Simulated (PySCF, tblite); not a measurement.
# C₃H₁₁Ge₂NO: geometry, infrared bands and NMR shifts

Wanted: the infrared bands and NMR shifts of C₃H₁₁Ge₂NO (`C[O][Ge@@H]1[CH2]C[N]1[GeH3]`), by calculation.

Computed with tblite 0.8.0 and PySCF 2.14.0, with density-fitted response routines of our own, on a single molecule in the gas phase. Atoms count from 0, in the outputs and in this text.

### Step 1. The molecule as given

18 atoms, charge 0, multiplicity 1; geometry from: force field or distance geometry start.

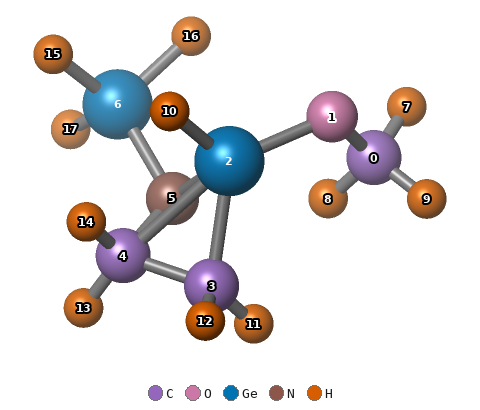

As it starts; carbon purple, oxygen pink, germanium blue, nitrogen brown, hydrogen orange, atoms numbered.

### Step 2. Optimising the geometry with GFN2-xTB

Job settings and geometry (Å):

```
{"job": {"kind": "relax", "xc": "GFN2-xTB", "basis": "xTB"}, "charge": 0, "multiplicity": 1}
C      2.240200     1.055000    -0.671300
O      1.732000     0.892700     0.605100
Ge     0.397600    -0.230500     0.724200
C      0.386700    -1.790100    -0.391300
C     -1.087200    -1.423700    -0.511200
N     -0.652900    -0.093500    -0.844500
Ge    -1.819000     1.305900    -0.678600
H      2.489500     2.131000    -0.838500
H      1.549400     0.677600    -1.439800
H      3.188200     0.503500    -0.723300
H     -0.409900    -0.297400     2.016000
H      0.970200    -1.789300    -1.305900
H      0.559900    -2.751900     0.164200
H     -1.640800    -1.983100    -1.278900
H     -1.551500    -1.536500     0.494800
H     -2.700800     1.236200     0.604900
H     -0.957100     2.599500    -0.524000
H     -2.703100     1.501000    -1.943000
```

On the command line:

```bash
$ OMP_NUM_THREADS=1 python probes_run.py task.json out
```

The driver reads the jobs from task.json and runs them one after another.

Log:

```text
step      E/eV     max force
  0    -620.27205    5.022
  1    -620.77386    1.716
  2    -620.99352    1.612
  3    -621.16671    0.829
  4    -621.22143    0.569
  5    -621.27822    0.634
  6    -621.33884    0.737
  7    -621.42061    0.777
  8    -621.48695    0.685
  9    -621.54231    0.664
 10    -621.59044    0.622
 11    -621.64589    0.648
 12    -621.70775    0.673
 13    -621.76093    0.619
 14    -621.80617    0.421
 15    -621.84537    0.534
 16    -621.87927    0.497
 17    -621.90695    0.396
 18    -621.92967    0.387
 19    -621.94850    0.325
 20    -621.96389    0.283
 21    -621.97530    0.238
 22    -621.98280    0.219
 23    -621.98720    0.171
 24    -621.98986    0.178
 25    -621.99267    0.170
 26    -621.99627    0.185
 27    -622.00078    0.158
 28    -622.00382    0.147
 29    -622.00674    0.127
 30    -622.00970    0.158
 31    -622.01385    0.169
 32    -622.01906    0.233
 33    -622.02420    0.203
 34    -622.02766    0.114
 35    -622.02998    0.097
 36    -622.03191    0.129
 37    -622.03341    0.114
 38    -622.03455    0.084
 39    -622.03555    0.085
 40    -622.03667    0.109
 41    -622.03803    0.144
 42    -622.03940    0.118
 43    -622.04055    0.090
 44    -622.04156    0.084
 45    -622.04263    0.089
 46    -622.04369    0.090
 47    -622.04452    0.064
 48    -622.04505    0.051
 49    -622.04547    0.063
 50    -622.04602    0.090
 51    -622.04675    0.091
 52    -622.04754    0.064
 53    -622.04822    0.060
 54    -622.04877    0.065
 55    -622.04926    0.078
 56    -622.04970    0.067
 57    -622.05008    0.041
 58    -622.05040    0.039
 59    -622.05076    0.041
 60    -622.05125    0.065
 61    -622.05188    0.071
 62    -622.05256    0.054
 63    -622.05321    0.055
 64    -622.05383    0.056
 65    -622.05449    0.068
 66    -622.05519    0.067
 67    -622.05586    0.067
 68    -622.05658    0.081
 69    -622.05744    0.095
 70    -622.05845    0.092
 71    -622.05945    0.086
 72    -622.06035    0.064
 73    -622.06100    0.061
 74    -622.06179    0.073
 75    -622.06258    0.074
 76    -622.06334    0.061
 77    -622.06391    0.054
 78    -622.06444    0.060
 79    -622.06502    0.070
 80    -622.06619    0.079
 81    -622.06733    0.073
 82    -622.06853    0.077
 83    -622.06930    0.063
 84    -622.06985    0.065
 85    -622.07031    0.060
 86    -622.07064    0.076
 87    -622.07104    0.050
 88    -622.07136    0.040
 89    -622.07157    0.036
 90    -622.07176    0.031
 91    -622.07195    0.024
 92    -622.07208    0.022
 93    -622.07218    0.020
 94    -622.07224    0.020
 95    -622.07230    0.021
 96    -622.07238    0.028
 97    -622.07252    0.037
 98    -622.07272    0.036
 99    -622.07293    0.027
100    -622.07309    0.024
101    -622.07319    0.033
102    -622.07330    0.030
103    -622.07341    0.041
104    -622.07356    0.029
105    -622.07374    0.025
106    -622.07391    0.034
107    -622.07407    0.034
108    -622.07432    0.037
109    -622.07449    0.035
110    -622.07461    0.026
111    -622.07473    0.032
112    -622.07489    0.034
113    -622.07510    0.041
114    -622.07534    0.039
115    -622.07555    0.026
116    -622.07569    0.026
117    -622.07581    0.020
118    -622.07587    0.017
119    -622.07591    0.012
120    -622.07593    0.011
121    -622.07595    0.008
```

Along the way: (not every step is listed)

```
step  energy from step 0 (eV)  largest force (eV/Å)
   0                   0.0000                5.0219
   1                  -0.5018                1.7159
   2                  -0.7215                1.6119
   3                  -0.8947                0.8295
   4                  -0.9494                0.5692
   5                  -1.0062                0.6342
   6                  -1.0668                0.7374
   7                  -1.1486                0.7766
   8                  -1.2149                0.6850
  18                  -1.6576                0.3866
  28                  -1.7318                0.1473
  38                  -1.7625                0.0837
  48                  -1.7730                0.0511
  58                  -1.7783                0.0395
  68                  -1.7845                0.0806
  78                  -1.7924                0.0602
  88                  -1.7993                0.0398
  98                  -1.8007                0.0362
 108                  -1.8023                0.0374
 116                  -1.8036                0.0258
 117                  -1.8038                0.0204
 118                  -1.8038                0.0166
 119                  -1.8039                0.0124
 120                  -1.8039                0.0114
 121                  -1.8039                0.0081
```

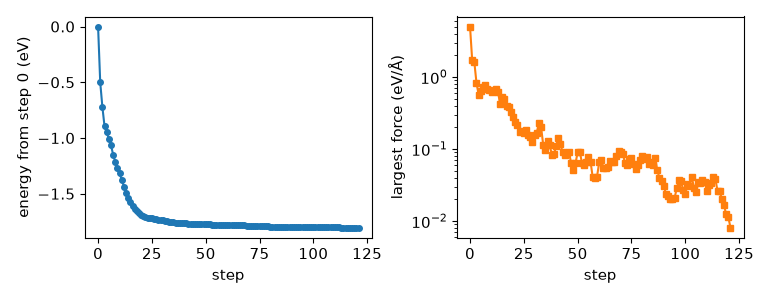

Energy and force, step by step.

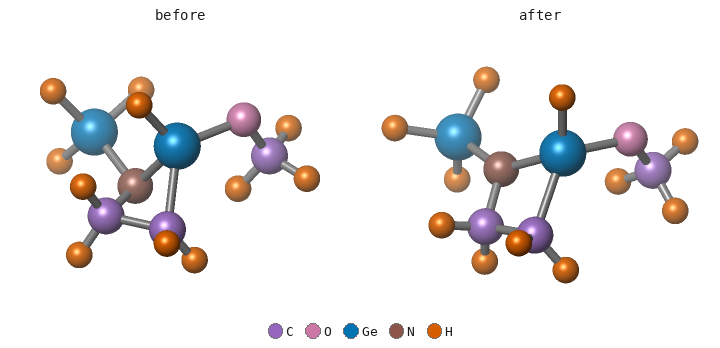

The geometry before (left) and after (right).

Close pairs (by a distance rule), those that changed most:

```
   bond  before (Å)  after (Å)  change (Å)
 Ge2–C4       2.270      2.477      +0.207
 Ge2–C3       1.918      2.014      +0.096
Ge6–H16       1.562      1.489      -0.073
Ge6–H15       1.559      1.506      -0.053
Ge6–H17       1.555      1.507      -0.048
 Ge2–N5       1.893      1.845      -0.048
 C3–H12       1.124      1.086      -0.038
  C4–N5       1.438      1.470      +0.031
```

The end geometry stands in the next job.

### Step 3. Infrared spectrum with GFN2-xTB

Job settings and geometry (Å):

```
{"job": {"kind": "ir", "xc": "GFN2-xTB", "basis": "xTB"}, "charge": 0, "multiplicity": 1}
C      2.388570     1.118928    -0.868557
O      1.982639     0.776695     0.439445
Ge     0.621389    -0.253768     0.866934
C      0.233013    -1.997966    -0.061167
C     -1.031691    -1.338047    -0.625337
N     -0.883470     0.047434    -0.157791
Ge    -2.103173     1.310006    -0.565844
H      2.973153     2.037132    -0.796792
H      1.528752     1.294233    -1.521580
H      3.011244     0.332583    -1.301530
H      0.619285     0.058316     2.352285
H      0.954928    -2.261420    -0.832037
H      0.036098    -2.873226     0.550151
H     -1.088174    -1.381971    -1.718342
H     -1.943417    -1.795775    -0.225941
H     -3.464913     0.922824    -0.051715
H     -1.638855     2.588085     0.041589
H     -2.204138     1.422255    -2.064945
```

Log:

```text
mode    cm-1     km/mol
  1      31.7      0.56
  2      59.7      1.77
  3      82.1      4.64
  4      95.4      3.06
  5     104.5      0.97
  6     116.4      3.42
  7     162.0      5.79
  8     193.6     17.84
  9     262.8     18.72
 10     285.3      2.33
 11     391.9     12.48
 12     478.3     89.69
 13     512.0    114.28
 14     544.4    132.00
 15     550.9    127.30
 16     618.2    205.80
 17     633.8     73.26
 18     685.5     72.11
 19     761.2    376.65
 20     796.3    144.20
 21     839.2    291.48
 22     881.7     20.27
 23     903.3     16.33
 24    1007.3     11.04
 25    1053.6    118.18
 26    1064.0     57.11
 27    1113.4      1.88
 28    1129.5     10.70
 29    1130.8      0.97
 30    1137.4      8.20
 31    1178.9      3.00
 32    1283.8     13.68
 33    1407.0      0.60
 34    1432.1      1.66
 35    1475.6      2.40
 36    1478.8      3.01
 37    1507.0      3.70
 38    1837.3    456.98
 39    1913.8    219.03
 40    1957.3    550.25
 41    2085.7    387.22
 42    2876.7     61.22
 43    2912.8     72.64
 44    2924.2     34.48
 45    2945.8     35.18
 46    2978.6     32.99
 47    2982.9     27.05
 48    3014.4     26.87
```

Which atoms move in the most intense modes:

```
cm⁻¹  km/mol                         atoms
 618   205.8    C3 34 %, H16 13 %, N5 13 %
 761   376.6  H16 39 %, H17 31 %, H15 25 %
 796   144.2  H16 58 %, H15 21 %, H17 19 %
 839   291.5   H17 31 %, H15 30 %, N5 23 %
1837   457.0                      H10 98 %
1914   219.0            H17 47 %, H15 45 %
1957   550.2            H15 51 %, H17 48 %
2086   387.2                      H16 92 %
```

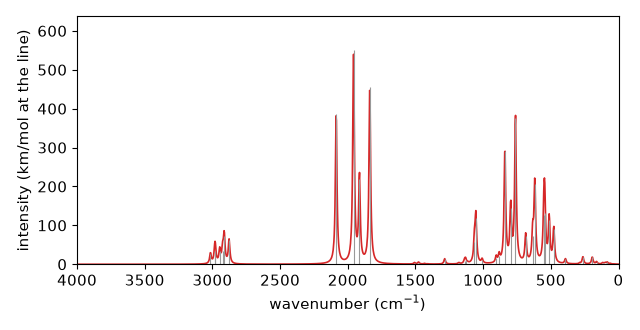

The infrared spectrum from these modes, unscaled. Lines are broadened to a width of 14 cm⁻¹ (Lorentzian).

### Step 4. NMR shieldings: PBE0/pcSseg-1

Settings changed since step 3:

```diff
@@ -1,2 +1,2 @@
-{"job": {"kind": "ir", "xc": "GFN2-xTB", "basis": "xTB"}, "charge": 0, "multiplicity": 1}
+{"job": {"kind": "nmr", "xc": "PBE0", "basis": "pcSseg-1"}, "charge": 0, "multiplicity": 1}
 C      2.388570     1.118928    -0.868557
```

Level: GIAO PBE0/pcSseg-1 NMR shielding, non-relativistic, gas phase.

Log:

```text
coarse grid: 67864 points
cycle   1  E = -4403.4347606257  dE = -5.858e-01  |g| = 1.417e+00  |ddm| = 4.034e+00
cycle   2  E = -4403.1506423914  dE =  2.841e-01  |g| = 1.827e+00  |ddm| = 1.954e+00
cycle   3  E = -4403.6088589437  dE = -4.582e-01  |g| = 3.359e-01  |ddm| = 1.481e+00
cycle   4  E = -4403.6278034951  dE = -1.894e-02  |g| = 9.553e-02  |ddm| = 2.731e-01
cycle   5  E = -4403.6289432059  dE = -1.140e-03  |g| = 2.382e-02  |ddm| = 8.085e-02
cycle   6  E = -4403.6290598515  dE = -1.166e-04  |g| = 9.242e-03  |ddm| = 2.653e-02
cycle   7  E = -4403.6290763955  dE = -1.654e-05  |g| = 2.519e-03  |ddm| = 9.334e-03
cycle   8  E = -4403.6290778157  dE = -1.420e-06  |g| = 6.105e-04  |ddm| = 2.557e-03
final grid: 140992 points
cycle   9  E = -4403.6290832058  dE =  1.758e-08  |g| = 8.420e-04  |ddm| = 1.743e-03
cycle  10  E = -4403.6290829940  dE =  2.118e-07  |g| = 1.325e-03  |ddm| = 1.535e-03
cycle  11  E = -4403.6290833443  dE = -3.503e-07  |g| = 1.473e-04  |ddm| = 1.003e-03
cycle  12  E = -4403.6290833490  dE = -4.678e-09  |g| = 1.421e-05  |ddm| = 1.345e-04
cycle  13  E = -4403.6290833490  dE = -4.366e-11  |g| = 7.167e-06  |ddm| = 2.139e-05
converged SCF energy = -4403.6290833490

GIAO shielding tensors (ppm)
atom      isotropic    diamagn.    paramagn.     s11        s22        s33       span
  0 C      132.833     244.625    -111.792    102.874    111.475    184.149     81.275
  1 O      277.098     402.932    -125.833    189.386    312.122    329.787    140.401
  2 Ge    1263.724    2756.987   -1493.264   1205.799   1255.265   1330.107    124.308
  3 C      152.234     256.571    -104.337    101.591    169.232    185.879     84.288
  4 C      134.303     244.799    -110.496    110.651    122.866    169.392     58.741
  5 N      213.065     336.629    -123.564    145.125    240.220    253.851    108.726
  6 Ge    1486.537    2756.276   -1269.739   1351.770   1431.253   1676.588    324.818
  7 H       27.690      28.313      -0.623     23.360     25.128     34.581     11.221
  8 H       27.612      31.789      -4.177     22.566     27.390     32.880     10.314
  9 H       27.921      29.486      -1.565     23.687     25.222     34.855     11.168
 10 H       25.682      29.226      -3.545     18.218     21.004     37.822     19.604
 11 H       28.845      31.969      -3.124     25.422     26.374     34.739      9.317
 12 H       29.304      30.900      -1.596     24.869     26.577     36.467     11.597
 13 H       28.304      30.786      -2.483     23.338     26.973     34.600     11.262
 14 H       28.128      30.273      -2.145     23.497     26.743     34.142     10.645
 15 H       27.263      28.983      -1.720     20.056     22.609     39.122     19.066
 16 H       27.560      29.900      -2.340     20.313     23.929     38.438     18.126
 17 H       27.270      29.303      -2.033     20.187     23.038     38.584     18.397
```

Wall time 1.8 min (1 thread of Arm Neoverse N1, shared host); peak memory 0.99 GiB.

The references, computed at this level on geometries of the same kind, shield at (ppm): 1H TMS 31.72, 13C TMS 186.9, 15N NH3 267.7, 17O H2O 336.1, 73Ge GeMe4 1331. Their shielding less the atom's gives the shift. The references are single molecules in the gas phase, so shifts against H2O, NH3, PH3, H3PO4 or CFCl3 are not on the usual liquid scales and can be off by tens of ppm. Atoms listed in one row are averaged.

```
        atoms                                                      environment  σ (ppm)  δ (ppm)
           C0                                        methyl carbon bonded to O    132.8     54.1
           C4                                              sp3 CH2 bonded to N    134.3     52.6
           C3                                             sp3 CH2 bonded to Ge    152.2     34.7
          H10  hydrogen on a germanium bonded to C, N, O, in a 4-membered ring    25.68     6.04
H15, H16, H17                              hydrogen on a germanium bonded to N    27.36     4.35
   H7, H8, H9                          hydrogen on a methyl carbon bonded to O    27.74     3.98
          H14                               hydrogen on an sp3 CH2 bonded to N    28.13     3.59
          H13                               hydrogen on an sp3 CH2 bonded to N    28.30     3.41
          H11                              hydrogen on an sp3 CH2 bonded to Ge    28.84     2.87
          H12                              hydrogen on an sp3 CH2 bonded to Ge    29.30     2.41
           O1                                           oxygen bonded to C, Ge    277.1     59.0
          Ge2             germanium bonded to C, N, O, H, in a 4-membered ring     1264       67
          Ge6                                       germanium bonded to N, 3 H     1487     -156
           N5                 nitrogen bonded to C, 2 Ge, in a 4-membered ring    213.1     54.7
```

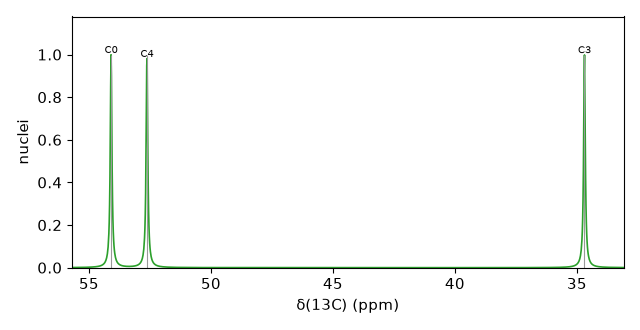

13C lines at the computed shifts, without couplings. Lines are broadened to a width of 0.08 ppm (Lorentzian).

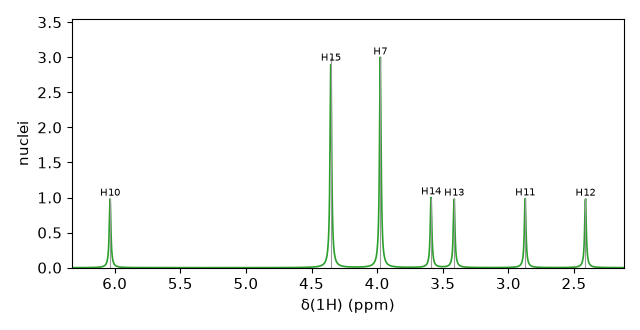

1H lines at the computed shifts, without couplings. Lines are broadened to a width of 0.01 ppm (Lorentzian).

The run also stored atomic charges by several schemes (e):

```
atoms  Mulliken    IAO  Hirshfeld  ESP fit
   C0     -0.01  -0.20      -0.05    -0.05
   O1     -0.72  -0.61      -0.25    -0.44
  Ge2      1.10   1.04       0.47     0.67
   C3     -0.52  -0.52      -0.15    -0.50
   C4      0.09  -0.13      -0.04     0.09
   N5     -1.11  -0.73      -0.28    -0.35
  Ge6      0.48   0.61       0.33     0.25
```

Mulliken charges:

C0 -0.01; O1 -0.72; Ge2 1.10; C3 -0.52; C4 0.09; N5 -1.11; Ge6 0.48; H7 0.12; H8 0.09; H9 0.09; H10 -0.02; H11 0.14; H12 0.14; H13 0.11; H14 0.12; H15 -0.04; H16 -0.02; H17 -0.04

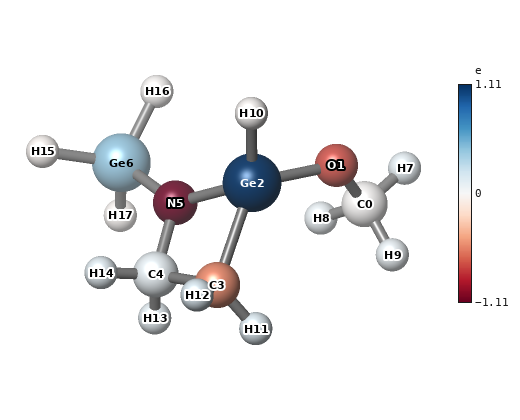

Mulliken charges, as colours on the atoms.

Mayer bond orders: C0–O1 0.91, O1–Ge2 0.87, Ge2–C3 0.89, C3–C4 0.98, C4–N5 0.92, N5–Ge6 0.83, N5–Ge2 0.79.

Ring of atoms Ge2, C3, C4, N5: NICS(0) -3.3, NICS(1) -1.0, NICS(1)zz 2.9 ppm (means of both faces).

The fields below are evaluated on a grid from the run's orbitals.

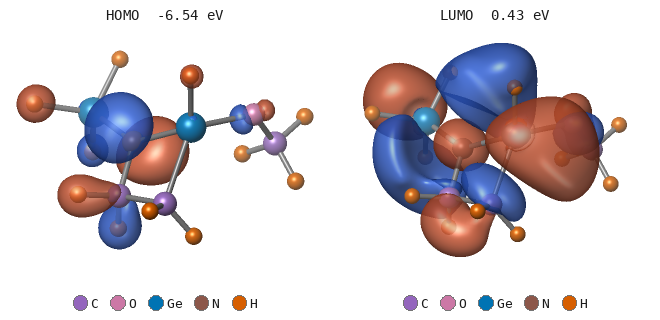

PBE0/pcSseg-1 orbitals near the gap, drawn at the value that encloses 70 % of each; the two colours are the two signs.

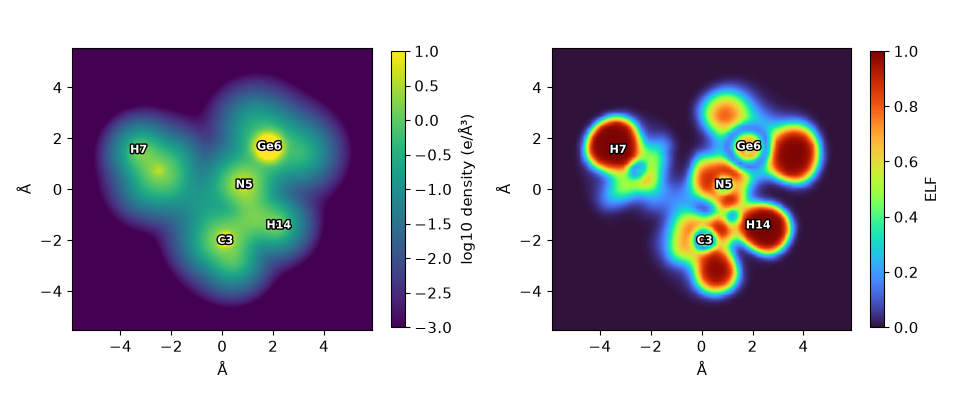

Density (left) and ELF (right) in a plane through or near 5 of the atoms.

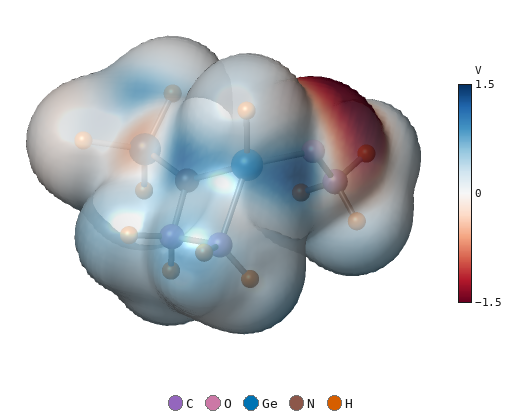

The potential that a unit positive charge feels on the 0.002 e/bohr³ surface, from -1.50 V near O1 to 1.00 V near Ge2.

### Step 5. Outcome

| quantity | value |
| --- | --- |
| strongest single infrared mode (GFN2-xTB) | 1957 cm⁻¹, 550 km/mol |
| zero-point energy (GFN2-xTB) | 79.8 kcal/mol |
| 13C shifts against TMS (PBE0/pcSseg-1) | 54.1, 52.6, 34.7 ppm |
| 1H shifts against TMS (PBE0/pcSseg-1, means over atoms taken as alike) | 6.04, 4.35, 3.98, 3.59, 3.41, 2.87, 2.41 ppm |
| 17O shifts against H2O (PBE0/pcSseg-1) | 59.0 ppm |
| 73Ge shifts against GeMe4 (PBE0/pcSseg-1) | 67, -156 ppm |
| 15N shifts against NH3 (PBE0/pcSseg-1) | 54.7 ppm |
| surface potential, least and greatest | -1.50 V and 1.00 V |

What this shows: The optimisation took 121 steps and gained 1.804 eV; among the close pairs (by a distance rule), Ge2–C4 changed most, from 2.270 to 2.477 Å. No mode is imaginary among the 48: a minimum at this level. The strongest single mode, at 1957 cm⁻¹, moves mainly H15 and H17. Unscaled tight-binding wavenumbers are off by several per cent, some by more. Its intensities can rank the bands wrongly. At PBE0/pcSseg-1: The largest span, 325 ppm, is at Ge6, where the paramagnetic term is -1270 ppm. Spin-orbit coupling is left out, which matters for shieldings and couplings at and beside the heavy atoms.
